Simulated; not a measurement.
# CoRu: from a guess to a relaxed structure

Where does this trial cell of CoRu go when cell and atoms are let free?

Computed with an electronic-structure code (DFT PBE, scalar-relativistic, plane waves, PAW, unless a step's input says otherwise).

## (1) The structure to begin with

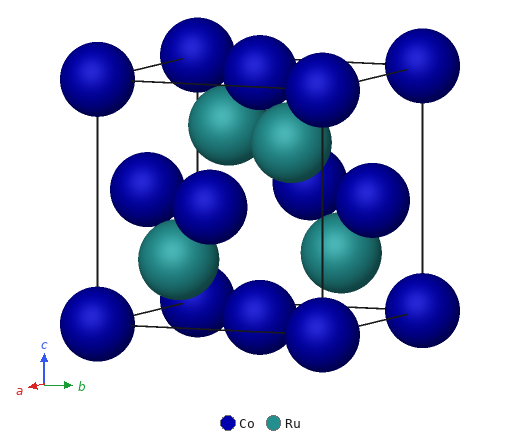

The starting structure, seen slightly off an axis (cobalt blue, ruthenium teal). Atoms on the faces are drawn again on the opposite ones. The cell drawn here is the conventional one.

As a file:

```cif
data_structure
_symmetry_space_group_name_H-M 'P 1'
_symmetry_Int_Tables_number 1
_cell_length_a 3.3827
_cell_length_b 3.3827
_cell_length_c 3.3827
_cell_angle_alpha 60.000
_cell_angle_beta 60.000
_cell_angle_gamma 60.000
_cell_volume 27.37
loop_
_atom_site_label
_atom_site_type_symbol
_atom_site_fract_x
_atom_site_fract_y
_atom_site_fract_z
_atom_site_occupancy
Co1 Co 0.00000 0.00000 0.00000 1
Ru1 Ru 0.25000 0.25000 0.25000 1
```

The cell is invented: species swapped into a database cell of AlAs (F-43m, No. 216), with Co on the Al sites and Ru on the As sites. Lengths come from tabulated atomic sizes and are only a guess.

## (2) A first look at the guess

File input.yaml:

```yaml
crystal:
  lattice:
    - [0.0, 2.39192114, 2.39192114]
    - [2.39192114, 0.0, 2.39192114]
    - [2.39192114, 2.39192114, 0.0]
  atoms:
    - { symbol: Co, position: [0.0, 0.0, 0.0], spin: 3.0 }
    - { symbol: Ru, position: [0.25, 0.25, 0.25] }
basis:
  ecutwfc: 420
kpoints:
  mp_grid: { grid: [6, 6, 6] }
hamiltonian:
  xc: pbe
scf:
  occupations: { method: gaussian, width: 0.1 }
  lower_state_search: "off"
output:
  forces: true
  stress: true
  eigenvalues: true
  populations: true
magnetization:
  spin_polarized: true
```

Command:

```sh
$ dft run input.yaml --threads 1 --pin off --max-ram 2560MiB --backend cpu --events-out ev --progress --plain --runs-dir out
```

What it wrote, shortened:

```text
Warning: RAYON_NUM_THREADS=1 ignored (pool sized by the plan → 1); use --threads N
[...]
Pseudopotentials: kind: paw
Pseudopotential: Co, paw, valence charge 17, recommended cutoff 420 eV (normal), Co.paw
Pseudopotential: Ru, paw, valence charge 16, recommended cutoff 420 eV (normal), Ru.paw
Functional definition: PBE
[...]
Crystal: 2 atoms, lattice volume = 27.370 Å³
Basis set: ecut = 420 eV, 531 PW (Γ), exchange–correlation on 48×48×48 points (8 copies of the dense FFT grid, shifted against one another)
Bands: 22, of which v1, the nominal top of the filled ones, is band 17 counted from 1 (16 counted from 0)
Symmetry: 24 space group operations
Space group: F-43m (ITA 216), of the structure as read, at distance tolerance 3.0e-5 Å
Magnetic group: BNS 216.74 (UNI 1576), of the structure as read, at distance tolerance 3.0e-5 Å
k-points: 16 of 216 (time reversal used)
[...]
Starting moments: Σ|m| = 3 μB on 1 of 2 sites
[...]
SCF iter   1: F=—  HF=-11001.837862 eV  |F-HF|=—  |Δ(HF+E_count)|=         —  Δρ=2.98e-1 (↑1.22e-1 ↓2.98e-1)  dr2=1.53e1  dr2_m=9.52e0  M=0.428 μB ∫|m|=0.901 μB  β_m=0.30  ethr=3.10e-3  ⟨swp⟩=5.5  Hψ=2882  notcnv=0
[...]
spin=Collinear: Kerker preconditioning applied to the charge; magnetization (m = ρ↑ − ρ↓) channel mixes plain (no charge-response kernel on spin).
[...]
spin-set hold released at iteration 4 (the charge has settled, or the pull on large starting moments outlasts its swing): the magnetisation degrees of freedom join the quasi-Newton model from the next iteration; the mixer history was flushed
[...]
SCF iter  15: F=-11001.475201 eV  HF=-11001.475201 eV  |F-HF|=4.00e-11  |Δ(HF+E_count)|=   3.82e-9  Δρ=4.19e-7 (↑3.80e-7 ↓4.19e-7)  dr2=1.85e-10  dr2_m=5.68e-12  M=-0.000 μB ∫|m|=0.000 μB  ethr=1.16e-10  ⟨swp⟩=2.0  Hψ=2030  notcnv=0
WARN: the starting moments were not kept: the SCF closed with an absolute magnetisation of 4.6e-6 μB, where they sum to 3 μB in size (1 site). That is at most 0.1 of that sum. Measured as dr2_m measures the in/out step, that magnetisation stands 6.0e-12 eV from none, at or under the [...]
SCF converged after 15 iterations
Magnetization: -0.0000 μB (16.5000 up, 16.5000 down)
Absolute magnetization: 0.0000 μB (∫|ρ↑−ρ↓|, with the PAW one-centre terms)
Spin contamination: 0.0000 ħ² per cell (⟨S²⟩ above its minimum at these occupations)
Per-site moments (μB) at R_I (Å): [(-1.2943183696302512e-6, 0.8544790943242269), (4.27753142228276e-7, 0.8544790943242269)]
Free energy (F): -11001.475201 eV
[...]
E sigma→0 (E₀):  -11001.469014 eV
Entropy (-TS):   -0.012374 eV (-6.187 meV/atom)
Fermi energy:    18.625741 eV
[...]
--- Forces (eV/Å), atoms counted from 1 ---
  atom   1  Co    -0.00000000     0.00000000     0.00000000
  atom   2  Ru     0.00000000    -0.00000000     0.00000000
[...]
--- Stress (GPa, compression-positive) ---
       58.089321      -0.000000      -0.000000
        0.000000      58.089321       0.000000
       -0.000000       0.000000      58.089321
  P = ⅓ Tr σ = 58.0893 GPa (580.893 kbar)
--- Band table (eV; the first three rows and the last of 32) ---
  k-point 0 ↑: bands = ["-76.9918", "-54.2847", "-40.3655", "-40.3655", "-40.3655", "-24.3571", "-24.3571", "-24.3571", "11.2981", "14.0364", "14.0364", "14.6587", "14.6587", "14.6587", "17.5268", "17.5268", "17.5268", "20.1224", "20.1224", "32.6223", "32.9214", "32.9214"]
[...]
--- Löwdin populations: 2 sites ---
  site symbol       q [e]    m [muB]
     0     Co     16.6888    -0.0000
     1     Ru     16.1218    -0.0000
  spilling = 0.005738 (of n_electrons = 33.000000)
```

Run time: 8.5 s. Hardware: 1 thread of Intel Xeon at 2.50GHz (Skylake/Cascade Lake), shared host; peak memory 0.32 GiB.

By site:

```csv
atom,Löwdin electrons
Co1,16.69
Ru2,16.12
```

The Löwdin counts miss 0.19 of the 33 electrons, which the atomic orbitals do not span, so they are no charges.

The probe gives pressure 58.1 GPa, largest force 0.00 eV/Å, gap on this mesh none (metal). A cheap, loose relaxation comes first.

## (3) A loose first relaxation

input.yaml, as its differences from that of step 2:

```diff
@@ -24 +24,6 @@
   spin_polarized: true
+relax:
+  adjacent_minimum: "off"
+  f_tol: 0.04
+  max_steps: 70
+  cell: { stress_tol: 0.4 }
```

Command:

```sh
$ dft run input.yaml --threads 1 --pin off --max-ram 2560MiB --backend cpu --events-out ev --progress --plain --runs-dir out
```

What it wrote:

```text
Warning: RAYON_NUM_THREADS=1 ignored (pool sized by the plan → 1); use --threads N
Engine: dft, x86_64-unknown-linux-gnu
[... 4 set-up lines as earlier in the session ...]
  parameter kappa = 0.804
  parameter beta = 0.06672455060314922
  exchange = pbe_x(kappa = kappa, mu = beta*pi^2/3)
  correlation = pbe_c(beta = beta)
Crystal: 2 atoms, lattice volume = 27.370 Å³
Basis set: ecut = 420 eV, 531 PW (Γ), exchange–correlation on 48×48×48 points (8 copies of the dense FFT grid, shifted against one another)
Bands: 22, of which v1, the nominal top of the filled ones, is band 17 counted from 1 (16 counted from 0)
[... 2 set-up lines as earlier in the session ...]
Magnetic group: BNS 216.74 (UNI 1576), of the structure as read, at distance tolerance 3.0e-5 Å
k-points: 16 of 216 (time reversal used)
Non-local potential: Co, projectors of the file, l = 0: 3, l = 1: 2, l = 2: 3, l = 3: 1
Non-local potential: Ru, projectors of the file, l = 0: 3, l = 1: 2, l = 2: 2, l = 3: 1
PAW form: soft (Blöchl's): semilocal exchange-correlation on the pseudo side does not see the compensation charge
PAW one-centre angular grid: Co, 590 points (default); XC on 64 Gauss nodes
PAW one-centre angular grid: Ru, 590 points (default); XC on 64 Gauss nodes
Initial density: superposition of atomic densities (chi_scale 0.1, normalization cell)
Starting moments: Σ|m| = 3 μB on 1 of 2 sites
Initial wavefunctions: pseudopotential atomic-orbital guess
Functional: x = pbe(κ = 0.804, μ = 0.2195149727645171), c = pbe(β = 0.06672455060314922)
SCF iter   1: F=—  HF=-11001.837862 eV  |F-HF|=—  |Δ(HF+E_count)|=         —  Δρ=2.98e-1 (↑1.22e-1 ↓2.98e-1)  dr2=1.53e1  dr2_m=9.52e0  M=0.428 μB ∫|m|=0.901 μB  β_m=0.30  ethr=3.10e-3  ⟨swp⟩=5.5  Hψ=2882  notcnv=0
preconditioner: auto → Kerker (q_TF=auto, 2.815 Å⁻¹)  [metal: Δε(μ)=0.064 eV  Ē_g=8.844 eV  σ=0.100 eV  W_gap=0.32  n_scr=14 (ndim 8)  ℏωp=29.3 eV  f_vac=0.000  D(μ)=2.21/eV (n_scr^D=26)]
spin=Collinear: Kerker preconditioning applied to the charge; magnetization (m = ρ↑ − ρ↓) channel mixes plain (no charge-response kernel on spin).
SCF iter   2: F=—  HF=-11000.613695 eV  |F-HF|=—  |Δ(HF+E_count)|=    1.22e0  Δρ=2.13e-1 (↑2.13e-1 ↓1.04e-1)  dr2=1.90e0  dr2_m=6.05e0  M=0.872 μB ∫|m|=1.336 μB  β_m=0.30  ethr=3.10e-3  ⟨swp⟩=3.0  Hψ=1753  notcnv=0  defer=38
SCF iter   3: F=—  HF=-11000.332468 eV  |F-HF|=—  |Δ(HF+E_count)|=   2.81e-1  Δρ=1.73e-1 (↑1.66e-1 ↓1.73e-1)  dr2=5.74e-1  dr2_m=7.12e0  M=0.663 μB ∫|m|=1.246 μB  β_m=0.30  ethr=3.10e-3  ⟨swp⟩=2.1  Hψ=1317  notcnv=0  defer=27
SCF iter   4: F=—  HF=-11000.688627 eV  |F-HF|=—  |Δ(HF+E_count)|=   3.56e-1  Δρ=1.36e-1 (↑1.36e-1 ↓1.31e-1)  dr2=8.98e-2  dr2_m=4.45e0  M=0.528 μB ∫|m|=1.072 μB  β_m=0.30  ethr=1.74e-3  ⟨swp⟩=2.2  Hψ=1160  notcnv=0  defer=27
Mixer restart at iter 4: flushing history
spin-set hold released at iteration 4 (the charge has settled, or the pull on large starting moments outlasts its swing): the magnetisation degrees of freedom join the quasi-Newton model from the next iteration; the mixer history was flushed
SCF iter   5: F=—  HF=-11000.968934 eV  |F-HF|=—  |Δ(HF+E_count)|=   2.80e-1  Δρ=1.13e-1 (↑1.09e-1 ↓1.13e-1)  dr2=5.56e-2  dr2_m=3.07e0  M=0.378 μB ∫|m|=0.885 μB  β_m=0.46  ethr=2.72e-4  ⟨swp⟩=2.1  Hψ=957  notcnv=0  defer=26
SCF iter   6: F=—  HF=-11001.575022 eV  |F-HF|=—  |Δ(HF+E_count)|=   6.06e-1  Δρ=6.59e-2 (↑6.59e-2 ↓2.17e-2)  dr2=1.48e0  dr2_m=1.25e-1  M=0.158 μB ∫|m|=0.304 μB  β_m=0.43  ethr=1.68e-4  ⟨swp⟩=2.6  Hψ=1569  notcnv=0  defer=25
SCF iter   7: F=—  HF=-11001.465320 eV  |F-HF|=—  |Δ(HF+E_count)|=   1.10e-1  Δρ=8.68e-3 (↑6.72e-3 ↓8.68e-3)  dr2=2.62e-3  dr2_m=1.40e-2  M=-0.115 μB ∫|m|=0.115 μB  β_m=0.56  ethr=1.68e-4  ⟨swp⟩=2.1  Hψ=1482  notcnv=0  defer=38
SCF iter   8: F=—  HF=-11001.472200 eV  |F-HF|=—  |Δ(HF+E_count)|=   6.88e-3  Δρ=4.26e-3 (↑3.80e-3 ↓4.26e-3)  dr2=5.15e-4  dr2_m=3.90e-3  M=-0.058 μB ∫|m|=0.059 μB  β_m=0.78  ethr=7.95e-6  ⟨swp⟩=2.5  Hψ=1173  notcnv=0  defer=38
SCF iter   9: F=—  HF=-11001.475085 eV  |F-HF|=—  |Δ(HF+E_count)|=   2.88e-3  Δρ=1.08e-3 (↑1.08e-3 ↓5.09e-4)  dr2=3.26e-4  dr2_m=6.48e-5  M=-0.006 μB ∫|m|=0.009 μB  β_m=0.83  ethr=1.56e-6  ⟨swp⟩=2.5  Hψ=1188  notcnv=0  defer=38
SCF iter  10: F=—  HF=-11001.475114 eV  |F-HF|=—  |Δ(HF+E_count)|=   2.88e-5  Δρ=3.72e-4 (↑3.72e-4 ↓2.80e-4)  dr2=7.89e-5  dr2_m=3.35e-6  M=-0.003 μB ∫|m|=0.003 μB  β_m=0.92  ethr=9.87e-7  ⟨swp⟩=2.5  Hψ=1047  notcnv=0  defer=38
SCF iter  11: F=—  HF=-11001.475201 eV  |F-HF|=—  |Δ(HF+E_count)|=   8.70e-5  Δρ=8.64e-5 (↑4.21e-5 ↓8.64e-5)  dr2=2.26e-6  dr2_m=3.43e-7  M=-0.001 μB ∫|m|=0.001 μB  β_m=0.96  ethr=2.39e-7  ⟨swp⟩=2.0  Hψ=821  notcnv=0  defer=38
SCF iter  12: F=—  HF=-11001.475201 eV  |F-HF|=—  |Δ(HF+E_count)|=   3.15e-7  Δρ=4.77e-5 (↑2.65e-5 ↓4.77e-5)  dr2=1.02e-6  dr2_m=6.28e-8  M=-0.000 μB ∫|m|=0.000 μB  β_m=0.98  ethr=6.85e-9  ⟨swp⟩=1.9  Hψ=806  notcnv=0  defer=38
SCF iter  13: F=—  HF=-11001.475201 eV  |F-HF|=—  |Δ(HF+E_count)|=   2.59e-8  Δρ=2.31e-5 (↑2.31e-5 ↓8.99e-6)  dr2=2.16e-7  dr2_m=1.79e-8  M=-0.000 μB ∫|m|=0.000 μB  β_m=0.99  ethr=3.09e-9  ⟨swp⟩=2.3  Hψ=889  notcnv=0  defer=38
iter 14 did not close the SCF: its close was put off for a magnetic moment that had not settled (scf_convergence_deferred on its scf_iter line)
SCF iter  14: F=-11001.475201 eV  HF=-11001.475201 eV  |F-HF|=3.86e-8  |Δ(HF+E_count)|=   6.48e-9  Δρ=8.88e-6 (↑8.88e-6 ↓5.01e-6)  dr2=3.82e-8  dr2_m=1.23e-9  M=-0.000 μB ∫|m|=0.000 μB  β_m=0.86  ethr=3.03e-10  ⟨swp⟩=7.5  Hψ=2462  notcnv=0
SCF iter  15: F=-11001.475201 eV  HF=-11001.475201 eV  |F-HF|=4.00e-11  |Δ(HF+E_count)|=   3.82e-9  Δρ=4.19e-7 (↑3.80e-7 ↓4.19e-7)  dr2=1.85e-10  dr2_m=5.68e-12  M=-0.000 μB ∫|m|=0.000 μB  ethr=1.16e-10  ⟨swp⟩=2.0  Hψ=2030  notcnv=0
WARN: the starting moments were not kept: the SCF closed with an absolute magnetisation of 4.6e-6 μB, where they sum to 3 μB in size (1 site). That is at most 0.1 of that sum. Measured as dr2_m measures the in/out step, that magnetisation stands 6.0e-12 eV from none, at or under the dr2_threshold of 1.0e-7 eV: it is no larger than a step whose dr2_m would equal this threshold. The system may hold no moment; this SCF shows only that its start led to no more than that. To try another start: raise the starting moments (crystal.atoms[].spin, magnetization.per_species, magnetization.initial_magnetization, or on a non-collinear deck that types none of these the spinor_matrix: blocks that start its atoms; where the total moment is fixed, keep their sum and leave initial_magnetization as it is; typed ones take the place of any that the run laid by itself, positive ones on a crystal's lanthanoids without a Hubbard term where scf.initial_density.shell_occupations: [] is typed) or, if the notice of its spin-set hold's release reads "site moments contracting" or "site moments show no strong build", lengthen the hold (scf.mixing.spin_hold: { on: { confirm: 4 } }). Each may lead to a state that holds a moment. A second SCF, from the converged charge density, with the starting moments and any scf.initial_density.shell_occupations laid on it anew, would have followed, and was not run: the deck does not ask for one (magnetization.retry_lost_moments is false, the default). To let it run, set magnetization.retry_lost_moments: true and run the deck again, where that key's refused combinations let it; where memory then withholds it, that run's warning says so.
SCF 1 converged in 15 iterations: F = -11001.475201 eV  dr2 = 1.85e-10
relax step   1: F+E_penalty+E_count = -11001.47520083 eV  Δ(F+E_penalty+E_count) = +0.000e0 eV  max|allowed force component| = 2.405e-16 eV/Å  Δτ_max = 0.0000 Å  P = +58.089 GPa  Ω = 27.370 Å³  (15 SCF iters, dr2 threshold 1.00e-7 eV, accepted)
[... 24 lines left out ...]
relax step   2: F+E_penalty+E_count = -11002.35788148 eV  Δ(F+E_penalty+E_count) = -8.827e-1 eV  max|allowed force component| = 1.480e-16 eV/Å  Δτ_max = 0.0000 Å  P = +14.386 GPa  Ω = 31.571 Å³  energy of the carried Pulay correction = -3.643e-3 eV  (12 SCF iters, dr2 threshold 2.00e-7 eV, accepted)
[... 21 lines left out ...]
relax step   3: F+E_penalty+E_count = -11002.44721803 eV  Δ(F+E_penalty+E_count) = -8.934e-2 eV  max|allowed force component| = 1.550e-16 eV/Å  Δτ_max = 0.0000 Å  P = +3.353 GPa  Ω = 33.248 Å³  energy of the carried Pulay correction = -4.957e-3 eV  (12 SCF iters, dr2 threshold 2.00e-7 eV, accepted)
[... 18 lines left out ...]
relax step   4: F+E_penalty+E_count = -11002.45288613 eV  Δ(F+E_penalty+E_count) = -5.668e-3 eV  max|allowed force component| = 1.110e-16 eV/Å  Δτ_max = 0.0000 Å  P = +0.254 GPa  Ω = 33.793 Å³  energy of the carried Pulay correction = -5.369e-3 eV  (10 SCF iters, dr2 threshold 2.00e-7 eV, accepted)
[... 17 lines left out ...]
relax step   5: F+E_penalty+E_count = -11002.47851972 eV  Δ(F+E_penalty+E_count) = -2.563e-2 eV  max|allowed force component| = 1.342e-16 eV/Å  Δτ_max = 0.0000 Å  P = +1.926 GPa  Ω = 33.793 Å³  stress off target by 1.93e0 GPa  SCF on the basis re-selected at this cell (its energy is not comparable with the rows above)  (10 SCF iters)
[... 21 lines left out ...]
relax step   6: F+E_penalty+E_count = -11002.48069163 eV  Δ(F+E_penalty+E_count) = -2.172e-3 eV  max|allowed force component| = 1.018e-16 eV/Å  Δτ_max = 0.0000 Å  P = +0.263 GPa  Ω = 34.148 Å³  energy of the carried Pulay correction = -2.337e-4 eV  (11 SCF iters, dr2 threshold 2.00e-7 eV, accepted)
[... 12 lines left out ...]
relax step   7: F+E_penalty+E_count = -11002.48097443 eV  Δ(F+E_penalty+E_count) = -2.828e-4 eV  max|allowed force component| = 1.249e-16 eV/Å  Δτ_max = 0.0000 Å  P = +0.250 GPa  Ω = 34.148 Å³  stress off target by 2.50e-1 GPa  SCF on the basis re-selected at this cell (its energy is not comparable with the rows above)  (7 SCF iters)
basis re-selected at this cell: Δ(F+E_penalty+E_count) = -2.828e-4 eV, ΔP = -0.014 GPa vs the last step (what re-selecting the basis moved, of the pressure what is left beyond the Pulay correction that the steps carried, after the strain that the cell walked since its last selection, with what the two solves' SCF thresholds leave and, on support functions, any second-order correction that the steps lacked; it is no measure of the basis error at this ecutwfc). This SCF's stress stands 2.50e-1 GPa from its target on what of the cell is left free (relax.cell.stress_tol is 4.00e-1 GPa) and its largest allowed force component is 1.25e-16 eV/Å (relax.f_tol is 4.00e-2 eV/Å): within both
SCF converged after 7 iterations
Magnetization: -0.0000 μB (16.5000 up, 16.5000 down)
Absolute magnetization: 0.0000 μB (∫|ρ↑−ρ↓|, with the PAW one-centre terms)
Spin contamination: 0.0000 ħ² per cell (⟨S²⟩ above its minimum at these occupations)
Per-site moments (μB) at R_I (Å): [(-2.0251883917644457e-7, 0.9198833510888349), (2.90750150582597e-8, 0.9198833510888349)]
Free energy (F): -11002.480974 eV
Harris-Foulkes:  -11002.480974 eV  (|F-HF|=5.09e-11)
Internal energy: -11002.468173 eV  (E = F + TS)
E sigma→0 (E₀):  -11002.474574 eV
Entropy (-TS):   -0.012802 eV (-6.401 meV/atom)
Fermi energy:    13.931317 eV
--- Per-component energies (eV) ---
  E_band       = -527.360722
  E_kinetic    = 972.390121
  E_local      = -5548.232578  (includes V_loc(G=0)·N_el)
  E_nonlocal   = 799.499669
  E_hartree    = 2203.882206
  E_xc         = -347.905092
  E_vxc        = -442.070303  (∫ρ·V_xc dr)
  E_paw        = -4978.907130  (= ΣΔE_a)
  E_vpaw       = -716.711766  (= ΣTr[D̂ρ^β])
  E_aug_tail   = -0.000115  (compensation charges beyond the density's cutoff)
  E_ewald      = -4103.195253
  E_smearing   = -0.012802  (= −TS)
  E_closure    = 0.000000  (closes the sum)
  Σ components = -11002.480974   (vs F -11002.480974, Δ=0.00e0)
--- Forces (eV/Å), atoms counted from 1 ---
  atom   1  Co    -0.00000000     0.00000000     0.00000000
  atom   2  Ru     0.00000000    -0.00000000    -0.00000000
  max |Σ_I F_I| component: 3.70e-17 eV/Å
--- Stress (GPa, compression-positive) ---
        0.249505      -0.000000      -0.000000
       -0.000000       0.249505       0.000000
       -0.000000       0.000000       0.249505
  P = ⅓ Tr σ = 0.2495 GPa (2.495 kbar)
--- Band table (eV; the first three rows and the last of 32) ---
  k-point 0 ↑: bands = ["-81.3375", "-58.7168", "-44.6466", "-44.6466", "-44.6466", "-28.7345", "-28.7345", "-28.7345", "7.6964", "10.4910", "10.4910", "10.7636", "10.7636", "10.7636", "13.0267", "13.0267", "13.0267", "14.9047", "14.9047", "26.7355", "27.0097", "27.0097"]
  k-point 1 ↑: bands = ["-81.3374", "-58.7171", "-44.6471", "-44.6471", "-44.6454", "-28.7425", "-28.7346", "-28.7346", "8.2203", "10.3058", "10.3058", "10.7783", "11.0867", "11.0867", "12.7480", "13.0135", "13.0135", "14.8796", "14.8796", "23.2403", "26.2611", "26.2611"]
  k-point 2 ↑: bands = ["-81.3372", "-58.7176", "-44.6480", "-44.6480", "-44.6429", "-28.7583", "-28.7347", "-28.7347", "9.4066", "10.3447", "10.3447", "10.9531", "11.1278", "11.1278", "12.4052", "13.2723", "13.2723", "14.7876", "14.7876", "18.9265", "24.8155", "24.8155"]
  k-point 15 ↓: bands = ["-81.3370", "-58.7182", "-44.6514", "-44.6507", "-44.6360", "-28.7661", "-28.7435", "-28.7367", "9.7425", "9.7484", "10.8498", "11.2075", "12.0570", "12.0647", "12.2836", "12.6742", "14.8914", "15.1697", "16.6124", "17.0483", "18.1536", "18.5859"]
--- Relaxed structure (5 steps of the walk, 5 accepted, 2 SCFs on fresh bases) ---
  F+E_penalty+E_count = -11002.48097443 eV   max|allowed force component| = 1.249e-16 eV/Å   (the final SCF, on the basis selected at the relaxed cell)
  cell:  # Å, volume = 34.1479 Å³
    - [2.677162929927592e-33, 2.575005577571849, 2.575005577571849]
    - [2.575005577571849, -3.1423024521934664e-34, 2.575005577571849]
    - [2.575005577571849, 2.575005577571849, -1.180443488826335e-33]
  atoms:
    - { symbol: Co, position: [4.562693491723701e-34, -4.898185660232796e-34, -3.82461072100369e-34] }
    - { symbol: Ru, position: [0.25, 0.25, 0.25] }
--- Löwdin populations: 2 sites ---
  site symbol       q [e]    m [muB]
     0     Co     16.6705    -0.0000
     1     Ru     16.1240    -0.0000
  spilling = 0.006230 (of n_electrons = 33.000000)
```

Run time: 59 s. Hardware: 1 thread of Intel Xeon at 2.50GHz (Skylake/Cascade Lake), shared host; peak memory 0.34 GiB.

Step by step:

| step | energy from step 1 (eV/cell) | largest force component (eV/Å) | pressure (GPa) | volume (Å³) |
| --- | --- | --- | --- | --- |
| 1 | 0.0000 | 0.0000 | 58.09 | 27.37 |
| 2 | -0.8827 | 0.0000 | 14.39 | 31.57 |
| 3 | -0.9720 | 0.0000 | 3.35 | 33.25 |
| 4 | -0.9777 | 0.0000 | 0.25 | 33.79 |
| 5 | -1.0033 | 0.0000 | 1.93 | 33.79 |
| 6 | -1.0055 | 0.0000 | 0.26 | 34.15 |
| 7 | -1.0058 | 0.0000 | 0.25 | 34.15 |

Step 1 is the start. Steps 5, 7 each repeat the geometry before them on a plane-wave basis chosen anew, so the energy can jump there without any move.

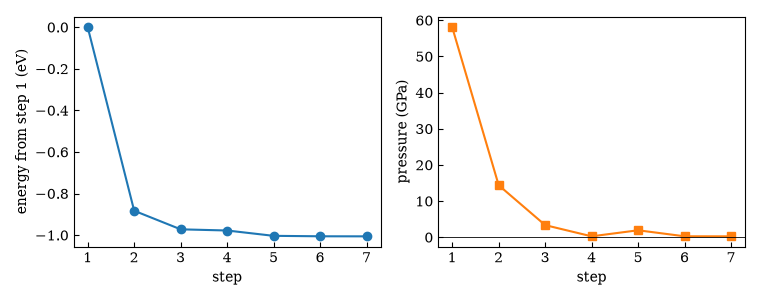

Energy and pressure along the relaxation.

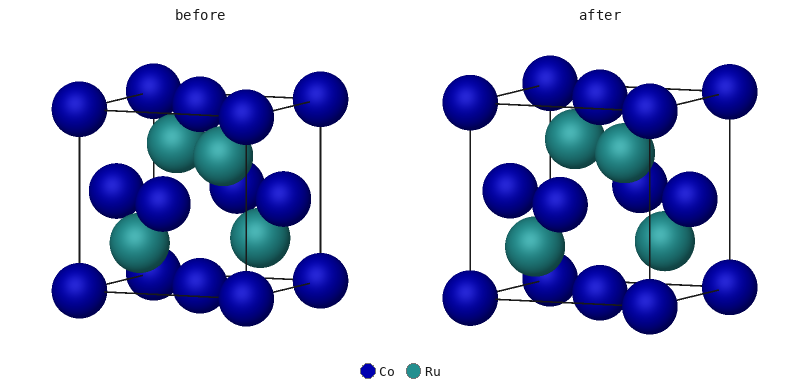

The structure before (left) and after (right) the relaxation, drawn at the same scale.

Lengths and angles in the start's conventional setting:

|  | before | after | change |
| --- | --- | --- | --- |
| a (Å) | 4.784 | 5.150 | +7.7 % |
| b (Å) | 4.784 | 5.150 | +7.7 % |
| c (Å) | 4.784 | 5.150 | +7.7 % |
| volume (Å³/atom) | 13.68 | 17.07 | +24.8 % |
| shortest distance (Å) | 2.071 | 2.230 | +7.7 % |
| space group (0.01 Å) | F-43m | F-43m | same |

The run keeps the 24 symmetry operations of the start, so it could not have lowered the symmetry.

Site by site:

```csv
atom,Löwdin electrons
Co1,16.67
Ru2,16.12
```

The Löwdin counts miss 0.21 of the 33 electrons, which the atomic orbitals do not span, so they are no charges.

(Part 1 of 2 ends here.)
